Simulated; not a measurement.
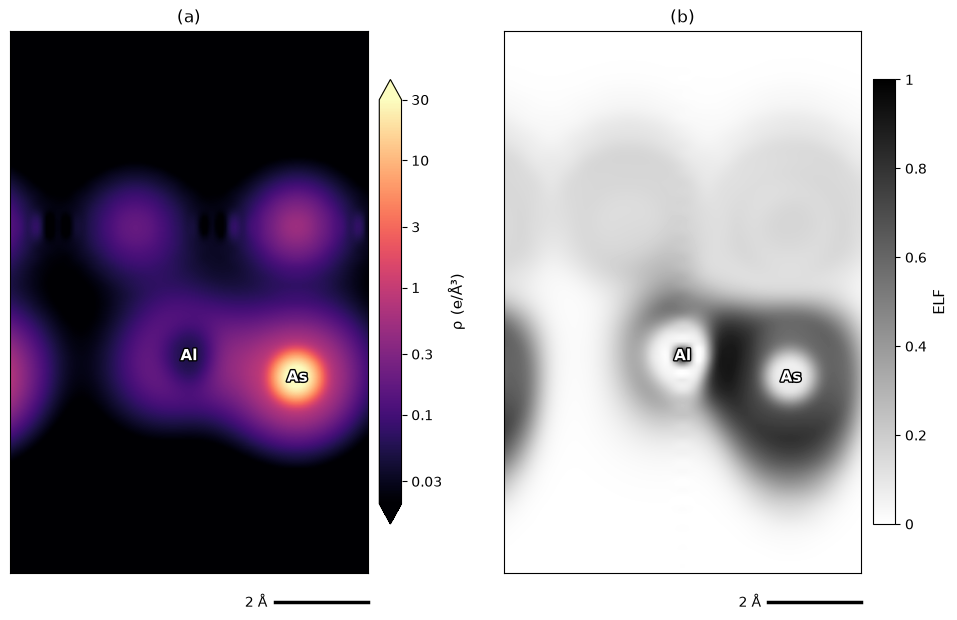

*AlCuAs (slab). (a) valence electron density; (b) ELF on the (110) plane of the calculation cell, a cut from vacuum to vacuum.*

A point of a scan over the structure, not its minimum; not relaxed (largest force 0.7 eV/Å); PAW files of the earlier set (soft_1); the program warned that a starting moment wasn't kept; spin-polarised, but the moments vanished.

Theory: DFT PBE+D3(BJ), scalar-relativistic, plane waves, PAW.

```
Al As Cu
1.0
     4.03816    0.00000    0.00000
    -2.01908    3.49715    0.00000
     0.00000    0.00000   17.55864
Al As Cu
1 1 1
Cartesian
  0.0000 2.3314 4.4587
  2.0191 1.1657 4.0000
  1.5704 0.3886 7.2586
```

Read the bonding off the picture.

The section cuts through Al and As sites.
Atoms just off the plane (Cu, 0.9 Å away) can leave unmarked features too.
Al–As (2.38 Å): the density is about 0.53 e/Å³ at the midpoint; the ELF peaks at about 0.90 between the atoms.
The density dies away to nearly zero in the vacuum.

The PBE+D3(BJ) single point behind this (3 atoms in its input) needed 1.7 min of wall time on one thread of Intel Xeon Platinum 8259CL (Skylake/Cascade Lake), with a peak memory of 0.71 GiB. The host was shared with other jobs. The program was a development build.
